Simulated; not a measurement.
A series of calculations on GaH₂Cl₂

Part 1: Relaxation

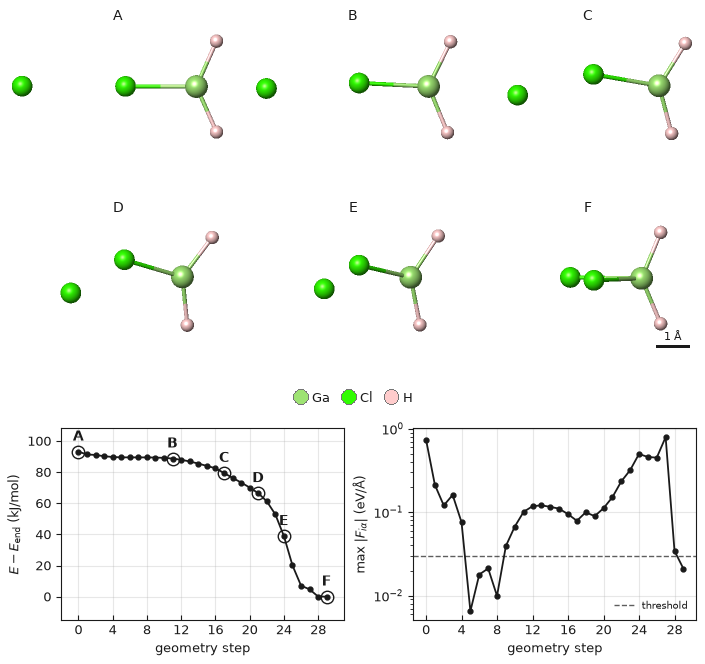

Frames of a relaxation of GaH2Cl2 (multiplicity 2), marked on the history of the run. Style: ball-and-stick. Shown face on.

The run was meant to prepare an end point of a later path (reaction) calculation, from a guessed geometry; whether the relaxed structure still is that end point isn't judged here.

These are results of UKS PBE0/def2-SVP, not measurements. Set-up: collinear spin; force threshold 0.03 eV/Å; at most 50 steps.

Q: What happens along the run?

A: A Cl atom moves most after the best rigid fit: 2.53 Å. By element the largest moves are Cl 2.53 Å, H 0.92 Å, Ga 0.81 Å. Among the contacts that change: Cl–Ga 5.452 → 2.348 Å, Cl–Cl 3.236 → 2.667 Å, Cl–Ga 2.216 → 2.348 Å. New bonds form, among them: Cl–Ga (5.45 → 2.35 Å). Bond angles that change, for instance: Cl–Ga–H 113.9° → 109.1°. After 29 geometry steps the energy has fallen by 93.2 kJ/mol. The largest force component goes from 0.74 to 0.021 eV/Å. The forces were under the threshold at step 5 (counted from 0), but the run went on from there. From step 0 to 11: a Cl atom moves most (0.32 Å), energy −4.47 kJ/mol. From step 11 to 17: Cl atoms move most (0.61 Å), energy −9.28 kJ/mol. From step 17 to 21: a Cl atom moves most (0.76 Å), energy −13.0 kJ/mol. From step 21 to 24: a Cl atom moves most (0.58 Å), energy −27.6 kJ/mol. From step 24 to 29: a Cl atom moves most (0.49 Å), energy −38.9 kJ/mol.

Limits of the set-up: the start holds two separate molecules, 3.2 Å apart at their closest, whose relative position is a soft coordinate and is computed without a dispersion correction.

Part 2: Relaxation

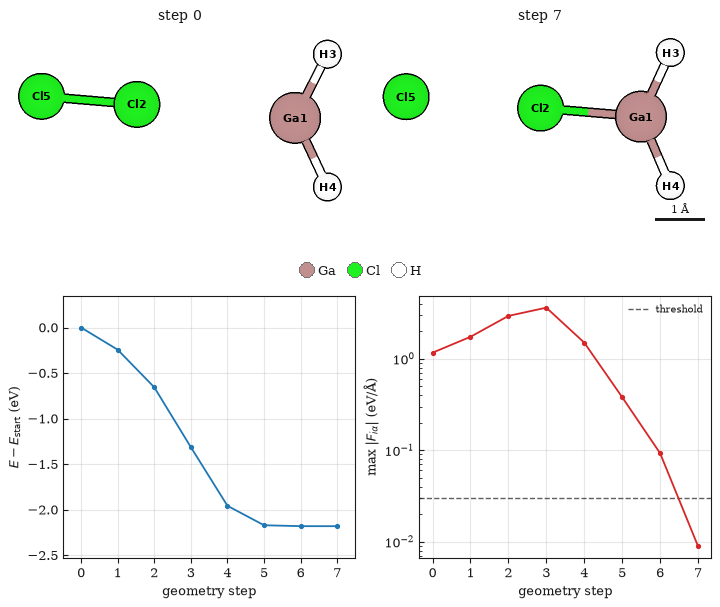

First and last geometry of a relaxation of GaH₂Cl₂ (multiplicity 2), with the history of the run. The picture is a ball-and-stick view, seen from a free direction.

The run was meant to prepare an end point of a later path (reaction) calculation, from a guessed geometry; whether the relaxed structure still is that end point isn't judged here.

Theory: UKS PBE0/def2-SVP.

The input:
```yaml
crystal:
  periodic: [false, false, false]
  atoms:
    - { symbol: Ga, position_ang: [0.0, 0.0, -0.352877] }
    - { symbol: Cl, position_ang: [0.0, 0.0, 3.071267] }
    - { symbol: H, position_ang: [1.417629, 0.0, -1.050963] }
    - { symbol: H, position_ang: [-1.417629, 0.0, -1.050963] }
    - { symbol: Cl, position_ang: [0.0, 0.0, 5.133535] }
magnetization:
  spin_polarized: true
  initial_magnetization: 1
basis:
  gaussian: { orbitals: def2-SVP }
hamiltonian:
  xc: pbe0
relax:
  f_tol: 0.03
  max_steps: 50
output:
  orbitals: {}
```

Launched with:
```bash
dft run input.yaml --threads 2 --pin off --max-ram 3072MiB --backend cpu --events-out ev --progress --plain --runs-dir out
```

Did the run converge, and what did it change?

It converged. Over 7 geometry steps the energy falls by 2.181 eV. Largest force component: 1.2 eV/Å at the start, 0.009 eV/Å at the end. Cl2 moves most after the best rigid fit: 0.95 Å. Largest moves by element: Cl 0.95 Å, H 0.37 Å, Ga 0.31 Å. Near-neighbour distances that change, for instance: Ga1–Cl2 3.424 → 2.171 Å, Cl2–Cl5 2.062 → 2.909 Å, Ga1–H3 1.580 → 1.556 Å. New bonds form, among them: Ga1–Cl2 (3.42 → 2.17 Å). Bonds break, among them: Cl2–Cl5 (2.06 → 2.91 Å). Among the angles between lasting bonds that change: H3–Ga1–H4 127.6° → 131.8°.

Limits of the set-up: the start holds two separate molecules, 3.4 Å apart at their closest, whose relative position is a soft coordinate and is computed without a dispersion correction.

Part 3: Path

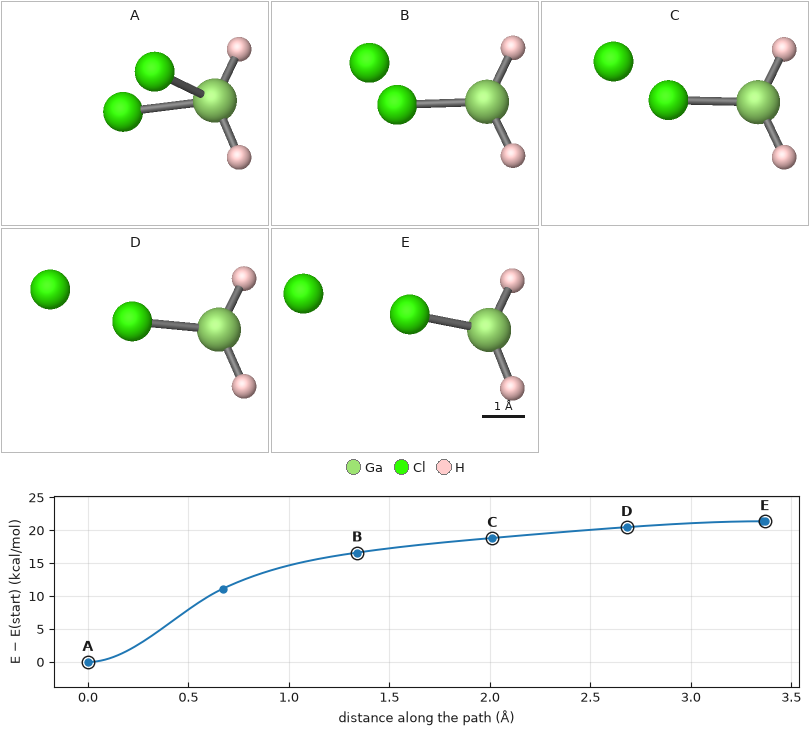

A nudged-elastic-band calculation for GaH2Cl2 (multiplicity 2). Images are numbered from 0 (start) to 6 (end). Frames A to E are images 0, 2, 3, 4, 6. The picture is a ball-and-stick view, seen at a tilt.

Computed with UKS PBE0/def2-SVP.

Input file:
```yaml
crystal:
  periodic: [false, false, false]
  atoms:
    - { symbol: Ga, position_ang: [0.074658, -0.153486, 0.65217] }
    - { symbol: Cl, position_ang: [-0.443806, 1.65208, 2.060627] }
    - { symbol: H, position_ang: [1.549221, -0.022669, 0.18091] }
    - { symbol: H, position_ang: [-1.22493, -0.64415, -0.043341] }
    - { symbol: Cl, position_ang: [0.044855, -0.831776, 2.899635] }
magnetization:
  spin_polarized: true
  initial_magnetization: 1
basis:
  gaussian: { orbitals: def2-SVP }
hamiltonian:
  xc: pbe0
neb:
  order_check: false
  images: 5
  f_tol: 0.03
  max_iterations: 60
  final_atoms:
    - { symbol: Ga, position_ang: [0.0917377, 0.02095631, -0.0424845] }
    - { symbol: Cl, position_ang: [-0.07476564, -0.01707946, 2.12185817] }
    - { symbol: H, position_ang: [1.52261581, 0.3417246, -0.5637246] }
    - { symbol: H, position_ang: [-1.24174474, -0.27756306, -0.78727069] }
    - { symbol: Cl, position_ang: [-0.29784513, -0.0680394, 5.02162262] }
  initial_path:
    images:
      - { positions_ang: [[0.074658, -0.153486, 0.65217], [-0.443806, 1.65208, 2.060627], [1.549221, -0.022669, 0.18091], [-1.22493, -0.64415, -0.043341], [0.044855, -0.831776, 2.899635]] }
      - { positions_ang: [[0.08486601, -0.12135263, 0.43686445], [-0.3367631, 1.12355901, 2.20132264], [1.53273122, 0.05163632, -0.10190021], [-1.19843807, -0.56021771, -0.32270591], [-0.08239805, -0.493626, 3.53642003]] }
      - { positions_ang: [[0.09507402, -0.08921926, 0.22155891], [-0.22972021, 0.59503803, 2.34201827], [1.51624144, 0.12594165, -0.38471042], [-1.17194614, -0.47628542, -0.60207081], [-0.20965111, -0.15547599, 4.17320506]] }
      - { positions_ang: [[0.10528202, -0.05708589, 0.00625336], [-0.12267731, 0.06651704, 2.48271391], [1.49975166, 0.20024697, -0.66752064], [-1.14545421, -0.39235313, -0.88143572], [-0.33690416, 0.18267401, 4.80999009]] }
      - { positions_ang: [[0.10076725, -0.03107182, -0.00999259], [-0.10670675, 0.03865154, 2.36242866], [1.50737304, 0.24740618, -0.63292196], [-1.17755105, -0.35408978, -0.85004738], [-0.32388448, 0.09910288, 4.88053427]] }
      - { positions_ang: [[0.09625248, -0.00505776, -0.02623855], [-0.0907362, 0.01078604, 2.24214342], [1.51499443, 0.29456539, -0.59832328], [-1.2096479, -0.31582642, -0.81865903], [-0.31086481, 0.01553174, 4.95107845]] }
      - { positions_ang: [[0.0917377, 0.02095631, -0.0424845], [-0.07476564, -0.01707946, 2.12185817], [1.52261581, 0.3417246, -0.5637246], [-1.24174474, -0.27756306, -0.78727069], [-0.29784513, -0.0680394, 5.02162262]] }
```

Launched with:
```bash
dft run input.yaml --threads 2 --pin off --max-ram 3072MiB --backend cpu --events-out ev --progress --plain --runs-dir out
```

Read off the barrier and say what moves.

Breaking: Cl–Ga (2.35 → 5.08 Å). No barrier shows: the energy is highest at the end, and the end lies 21.4 kcal/mol above the start. The band converged in 12 iterations. The largest component of the band force went from 6.5 to 0.025 eV/Å.

Cost: 3.3 min on 2 threads of Arm Neoverse V1 (shared host), peak memory 0.26 GiB.
